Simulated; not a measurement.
**Geometry relaxation, with input and output: CH4BF3Si**

The run: geometry relaxation of CH4BF3Si. Method and program: wPBEh/pcseg-0, RKS, dispersion D4, sfX2C.

The geometry comes from this level: PBE0-D4/def2-TZVP. Figures and captions count atoms from 1; the log counts them from 0 in places.

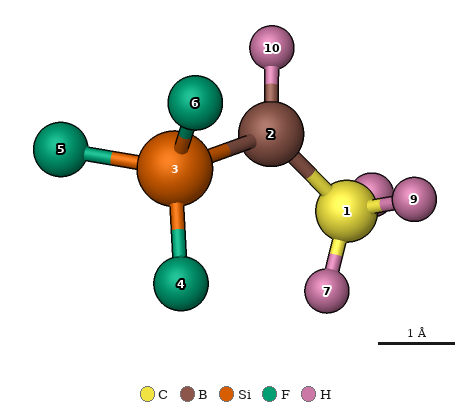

**Figure 1.** The structure as given in the input (ball-and-stick view, seen at a tilt; atoms are numbered from 1 in the order of the input).

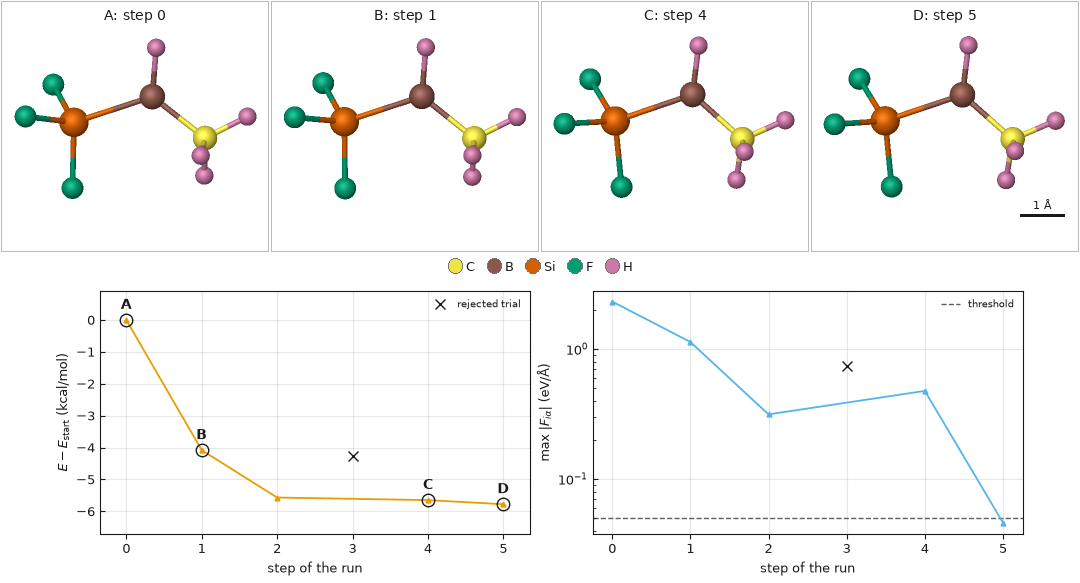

**Figure 2.** Frames of the relaxation (ball-and-stick view, seen at a tilt) above the curves, on which the letters mark them (the first geometry is step 0 here and step 1 in the log).

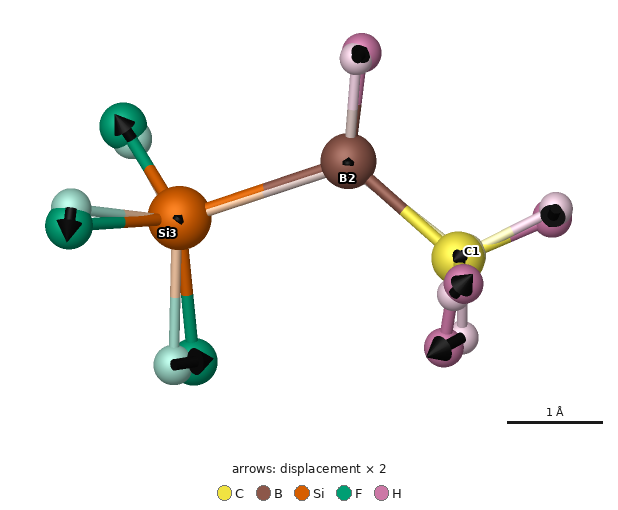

**Figure 3.** Start (faint) and end (solid) with the displacements as black arrows, magnified 2 times (ball-and-stick view, seen at a tilt). The two geometries are laid on each other by the best rigid fit. The atom that moves furthest after the best rigid fit is H7 (0.27 Å). Largest moves by element: H 0.27 Å, F 0.27 Å, C 0.08 Å, Si 0.04 Å, B 0.04 Å. Among the contacts that change: Si3–F4 1.585 → 1.647 Å, Si3–F5 1.585 → 1.645 Å, B2–Si3 2.010 → 1.990 Å, C1–H7 1.091 → 1.100 Å. Among the angles that change: B2–C1–H9 102.0° → 106.8°, B2–Si3–F4 113.5° → 108.8°, C1–B2–Si3 122.8° → 119.9°. Over 5 geometry steps the energy falls by 5.78 kcal/mol. The largest force component goes from 2.3 to 0.046 eV/Å. The line search rejected the trial step at point 3 (counted from 0) and went back. (Atoms are counted from 1 in the order of the input.)

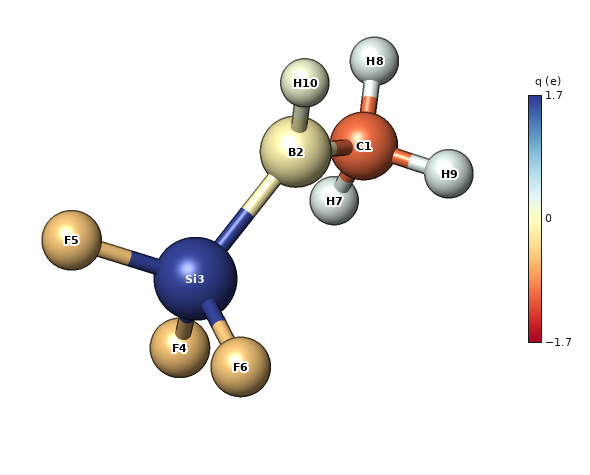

**Figure 4.** Mulliken charges, as the colour of each atom (ball-and-stick view, seen at a tilt; atoms are numbered from 1 in the order of the input). By element: C −1.01, B −0.12, Si +1.62, F −0.48 to −0.47 and H +0.13 to +0.28 e.

The input that produced these results follows, with the program's output.

**Input**
```yaml
crystal:
  periodic: [false, false, false]
  atoms:
    - {symbol: C, position_ang: [0.276100, -1.433100, 0.615600]}
    - {symbol: B, position_ang: [0.731600, -0.041900, 0.127700]}
    - {symbol: Si, position_ang: [-0.529600, 1.289700, -0.693500]}
    - {symbol: F, position_ang: [-2.012300, 0.748500, -0.843100]}
    - {symbol: F, position_ang: [-0.060600, 1.709100, -2.148100]}
    - {symbol: F, position_ang: [-0.628300, 2.617200, 0.166500]}
    - {symbol: H, position_ang: [-0.627000, -1.835400, 0.155000]}
    - {symbol: H, position_ang: [1.062500, -2.188800, 0.655800]}
    - {symbol: H, position_ang: [0.007900, -1.230100, 1.670900]}
    - {symbol: H, position_ang: [1.862800, 0.313600, 0.296200]}
basis:
  gaussian:
    orbitals: pcseg-0.json
total_charge: 0
magnetization:
  spin_polarized: false
hamiltonian:
  xc: {name: wPBEh}
  dispersion: {method: d4, functional: pbe}
  pseudopotentials: {relativity: scalar}
accuracy: low
relax:
  f_tol: 0.05
```

Run as:
```bash
dft run input.yaml --threads 1 --pin off --max-ram 2610MiB --events-out events.jsonl --progress --plain --runs-dir runs
```

**What the program printed**
```
The last accepted step is kept in runs//last_step.txt (removed where the run ends without a failure and the disk answers)
Functional definition: wPBEh
  name "wPBEh"
  parameter a = 0.25
  parameter omega = 0.11/bohr
  exchange = wpbe_x - a*pbe_x_sr(omega) + a*exact_x_sr(omega)
  correlation = pbe_c
860 factors; integrals over basis functions are off by at most 5.3e-4 eV
117 factors; integrals over basis functions are off by at most 1.8e-7 eV
mean field evaluation 1: about -17777.3388 eV, gradient 5.9e1 eV
mean field evaluation 2: about -17774.4674 eV, gradient 7.2e1 eV
mean field evaluation 4: about -17783.5531 eV, gradient 1.8e0 eV
mean field evaluation 8: about -17783.6222 eV, gradient 8.5e-2 eV
mean field -17783.62222276 eV, -653.5360625143 hartree, gradient 2.3e-5 eV, S^2 0.000000; 0 other end points of the search recorded, 0 dependent functions left out
the calculation of the forces begins
reference -17783.62225157 eV, -653.5360635730 hartree; 28, 28 occupied and 38, 38 virtual orbitals, 860 factors
relax step   1: F+E_penalty+E_count = -17783.81729107 eV  Δ(F+E_penalty+E_count) = +0.000e0 eV  max|allowed force component| = 2.317e0 eV/Å  Δτ_max = 0.0000 Å  (25 SCF iters, accepted)
these checks for a lower state are left out or cut short: starts, cluster_reference, orbital_swaps, neighbouring_geometries, increment
860 factors; integrals over basis functions are off by at most 5.4e-4 eV
117 factors; integrals over basis functions are off by at most 1.8e-7 eV
mean field evaluation 16: about -17783.6973 eV, gradient 3.3e0 eV
mean field -17783.79928419 eV, -653.5425694017 hartree, gradient 9.7e-6 eV, S^2 0.000000; 0 other end points of the search recorded, 0 dependent functions left out
the calculation of the forces begins
reference -17783.79931291 eV, -653.5425704574 hartree; 28, 28 occupied and 38, 38 virtual orbitals, 860 factors
relax step   2: F+E_penalty+E_count = -17783.99431772 eV  Δ(F+E_penalty+E_count) = -1.770e-1 eV  max|allowed force component| = 1.132e0 eV/Å  Δτ_max = 0.0653 Å  (29 SCF iters, accepted)
these checks for a lower state are left out or cut short: starts, cluster_reference, orbital_swaps, neighbouring_geometries, increment
860 factors; integrals over basis functions are off by at most 5.5e-4 eV
117 factors; integrals over basis functions are off by at most 1.8e-7 eV
mean field -17783.86333187 eV, -653.5449231106 hartree, gradient 1.8e-5 eV, S^2 0.000000; 0 other end points of the search recorded, 0 dependent functions left out
the calculation of the forces begins
reference -17783.86336037 eV, -653.5449241581 hartree; 28, 28 occupied and 38, 38 virtual orbitals, 860 factors
relax step   3: F+E_penalty+E_count = -17784.05871345 eV  Δ(F+E_penalty+E_count) = -6.440e-2 eV  max|allowed force component| = 3.141e-1 eV/Å  Δτ_max = 0.1630 Å  (28 SCF iters, accepted)
these checks for a lower state are left out or cut short: starts, cluster_reference, orbital_swaps, neighbouring_geometries, increment
860 factors; integrals over basis functions are off by at most 5.4e-4 eV
117 factors; integrals over basis functions are off by at most 1.8e-7 eV
mean field evaluation 32: about -17783.8065 eV, gradient 3.9e-1 eV
mean field -17783.80721232 eV, -653.5428607554 hartree, gradient 1.5e-5 eV, S^2 0.000000; 0 other end points of the search recorded, 0 dependent functions left out
the calculation of the forces begins
reference -17783.80724072 eV, -653.5428617990 hartree; 28, 28 occupied and 38, 38 virtual orbitals, 860 factors
relax step   4: F+E_penalty+E_count = -17784.00223026 eV  Δ(F+E_penalty+E_count) = +5.648e-2 eV  max|allowed force component| = 7.449e-1 eV/Å  Δτ_max = 0.1947 Å  (29 SCF iters, rejected (line search))
these checks for a lower state are left out or cut short: starts, cluster_reference, orbital_swaps, neighbouring_geometries, increment
860 factors; integrals over basis functions are off by at most 5.5e-4 eV
117 factors; integrals over basis functions are off by at most 1.8e-7 eV
mean field -17783.86662451 eV, -653.5450441128 hartree, gradient 1.3e-5 eV, S^2 0.000000; 0 other end points of the search recorded, 0 dependent functions left out
the calculation of the forces begins
reference -17783.86665291 eV, -653.5450451567 hartree; 28, 28 occupied and 38, 38 virtual orbitals, 860 factors
relax step   5: F+E_penalty+E_count = -17784.06221268 eV  Δ(F+E_penalty+E_count) = -3.499e-3 eV  max|allowed force component| = 4.762e-1 eV/Å  Δτ_max = 0.0794 Å  (28 SCF iters, accepted)
these checks for a lower state are left out or cut short: starts, cluster_reference, orbital_swaps, neighbouring_geometries, increment
860 factors; integrals over basis functions are off by at most 5.5e-4 eV
117 factors; integrals over basis functions are off by at most 1.8e-7 eV
mean field -17783.87253410 eV, -653.5452612864 hartree, gradient 1.1e-5 eV, S^2 0.000000; 0 other end points of the search recorded, 0 dependent functions left out
the calculation of the forces begins
reference -17783.87256252 eV, -653.5452623308 hartree; 28, 28 occupied and 38, 38 virtual orbitals, 860 factors
relax step   6: F+E_penalty+E_count = -17784.06781418 eV  Δ(F+E_penalty+E_count) = -5.602e-3 eV  max|allowed force component| = 4.615e-2 eV/Å  Δτ_max = 0.0240 Å  (29 SCF iters, accepted)
860 factors; integrals over basis functions are off by at most 5.5e-4 eV
117 factors; integrals over basis functions are off by at most 1.8e-7 eV
mean field evaluation 64: about -17783.8725 eV, gradient 1.7e-3 eV
mean field -17783.87253410 eV, -653.5452612864 hartree, gradient 1.1e-5 eV, S^2 0.000000; 1 other end points of the search recorded, 0 dependent functions left out
the calculation of the forces begins
reference -17783.87256252 eV, -653.5452623308 hartree; 28, 28 occupied and 38, 38 virtual orbitals, 860 factors
Total energy: -17784.06784260 eV, -653.5524387415 hartree
Relativity: scalar
Atom 0 at     0.237013    -1.378302     0.665776 Å, force    -0.024839    -0.006443     0.000739 eV/Å
Atom 1 at     0.771085    -0.032888     0.115931 Å, force    -0.012277     0.013663    -0.025689 eV/Å
Atom 2 at    -0.487903     1.274495    -0.700827 Å, force    -0.005937     0.024416    -0.037164 eV/Å
Atom 3 at    -1.930785     0.527008    -0.969435 Å, force     0.015254    -0.005396     0.006926 eV/Å
Atom 4 at     0.038174     1.841132    -2.152902 Å, force    -0.005654    -0.011366     0.046154 eV/Å
Atom 5 at    -0.796795     2.592231     0.234308 Å, force     0.002166    -0.014595    -0.006001 eV/Å
Atom 6 at    -0.764921    -1.654293     0.306494 Å, force    -0.011808    -0.014443     0.001007 eV/Å
Atom 7 at     0.938976    -2.216456     0.523815 Å, force    -0.000149    -0.009659    -0.002107 eV/Å
Atom 8 at     0.156631    -1.264924     1.770841 Å, force     0.007227     0.009083     0.010881 eV/Å
Atom 9 at     1.921624     0.260796     0.209001 Å, force     0.036017     0.014740     0.005254 eV/Å
Dipole moment:     0.377205    -0.536007     0.370889 e Å
```

**Trajectory as extended XYZ (Å, eV, eV/Å), 6 frames, from step=1 to step=6**
```
10
Properties=species:S:1:pos:R:3:forces:R:3 step=1 energy=-17783.81729
C     0.2761   -1.4331    0.6156    0.0597   0.2912  -0.0513
B     0.7316   -0.0419    0.1277   -0.0505   0.2609  -0.1900
Si   -0.5296    1.2897   -0.6935    1.7812  -1.9233   1.1613
F    -2.0123    0.7485   -0.8431   -2.2770  -1.0217  -0.1669
F    -0.0606    1.7091   -2.1481    0.8299   0.6603  -2.3171
F    -0.6283    2.6172    0.1665   -0.0948   2.1174   1.4198
H    -0.6270   -1.8354    0.1550   -0.2603  -0.1128  -0.1464
H     1.0625   -2.1888    0.6558    0.2025  -0.2076  -0.0277
H     0.0079   -1.2301    1.6709   -0.1112  -0.0650   0.3624
H     1.8628    0.3136    0.2962   -0.0795   0.0006  -0.0440
10
Properties=species:S:1:pos:R:3:forces:R:3 step=2 energy=-17783.99432
C     0.2653   -1.4188    0.6245   -0.0163   0.0985   0.0932
B     0.7361   -0.0288    0.1364    0.0044   0.0844  -0.1288
Si   -0.5135    1.2856   -0.6937    0.8534  -0.9302   0.6045
F    -2.0026    0.6843   -0.8499   -1.1008  -0.5419  -0.0938
F    -0.0320    1.7187   -2.1704    0.4056   0.3602  -1.1324
F    -0.6501    2.6327    0.1825   -0.0793   1.0550   0.6674
H    -0.6634   -1.7946    0.1749   -0.0660  -0.0003  -0.0369
H     1.0425   -2.1961    0.6074    0.0323  -0.0247   0.0011
H     0.0320   -1.2564    1.7047    0.0002  -0.0828   0.0246
H     1.8687    0.3224    0.2867   -0.0336  -0.0182   0.0010
10
Properties=species:S:1:pos:R:3:forces:R:3 step=3 energy=-17784.05871
C     0.2438   -1.3873    0.6408   -0.1472  -0.1852   0.1814
B     0.7649   -0.0186    0.1315    0.0397  -0.0731   0.0668
Si   -0.4880    1.2763   -0.6969   -0.1610   0.0441   0.0127
F    -1.9557    0.5480   -0.8999    0.1339   0.0848   0.0079
F     0.0165    1.7734   -2.1820   -0.0391   0.0366   0.0634
F    -0.7395    2.6277    0.2138    0.0118  -0.1144  -0.1312
H    -0.7525   -1.6826    0.2528    0.2820   0.0761   0.0775
H     0.9704   -2.2188    0.5169   -0.1915   0.2189   0.0518
H     0.1186   -1.2750    1.7542    0.0762  -0.0561  -0.3141
H     1.9046    0.3058    0.2719   -0.0048  -0.0317  -0.0163
10
Properties=species:S:1:pos:R:3:forces:R:3 step=4 energy=-17784.00223 accepted=F
C     0.2325   -1.3717    0.7068    0.1901   0.2167  -0.1544
B     0.7477   -0.0154    0.1762    0.4641  -0.2145  -0.7450
Si   -0.4983    1.2649   -0.6921   -0.0928   0.4467   0.0149
F    -1.9448    0.5438   -1.0114    0.1005  -0.0924   0.0367
F     0.0641    1.8475   -2.1273    0.0056  -0.1711   0.1132
F    -0.8259    2.5926    0.2224   -0.0222   0.0006   0.0486
H    -0.7479   -1.6277    0.2904   -0.2168  -0.1920   0.2184
H     0.9665   -2.1686    0.5083   -0.0693  -0.1264   0.0680
H     0.1591   -1.3026    1.8091   -0.1632  -0.1066   0.1268
H     1.9303    0.1860    0.1207   -0.1960   0.2389   0.2729
10
Properties=species:S:1:pos:R:3:forces:R:3 step=5 energy=-17784.06221
C     0.2367   -1.3718    0.6600    0.0328  -0.2206   0.0710
B     0.7793   -0.0325    0.1188   -0.4762   0.0966  -0.1061
Si   -0.4905    1.2738   -0.6934    0.1175  -0.0478  -0.0528
F    -1.9362    0.5299   -0.9516   -0.0060  -0.0117   0.0134
F     0.0358    1.8219   -2.1522   -0.0167   0.0183   0.0220
F    -0.7870    2.5992    0.2319   -0.0252   0.0324   0.0194
H    -0.7555   -1.6637    0.2865   -0.0231   0.0460  -0.0078
H     0.9487   -2.2039    0.5277   -0.0183  -0.0237   0.0322
H     0.1359   -1.2611    1.7649    0.0177   0.0107  -0.0252
H     1.9160    0.2570    0.2104    0.3976   0.0998   0.0341
10
Properties=species:S:1:pos:R:3:forces:R:3 step=6 energy=-17784.06781
C     0.2370   -1.3783    0.6658   -0.0248  -0.0064   0.0007
B     0.7711   -0.0329    0.1159   -0.0123   0.0137  -0.0257
Si   -0.4879    1.2745   -0.7008   -0.0059   0.0244  -0.0372
F    -1.9308    0.5270   -0.9694    0.0153  -0.0054   0.0069
F     0.0382    1.8411   -2.1529   -0.0057  -0.0114   0.0462
F    -0.7968    2.5922    0.2343    0.0022  -0.0146  -0.0060
H    -0.7649   -1.6543    0.3065   -0.0118  -0.0144   0.0010
H     0.9390   -2.2165    0.5238   -0.0001  -0.0097  -0.0021
H     0.1566   -1.2649    1.7708    0.0072   0.0091   0.0109
H     1.9216    0.2608    0.2090    0.0360   0.0147   0.0053
```

**Results in brief**

```tsv
quantity	value
outcome	converged
total energy	−653.552439 hartree
SCF energy	−653.545262 hartree
dispersion energy	−0.007176 hartree
basis functions	66
largest force	0.048 eV/Å
SCF solution under orbital rotations	stable
dipole moment	3.62 D
hardware	1 thread of Intel Xeon @ 2.50GHz (Skylake/Cascade Lake), 189 GiB of memory available, shared host
wall time	48 s
peak memory	0.18 GiB
```

**Notes**

The input asks for low accuracy.
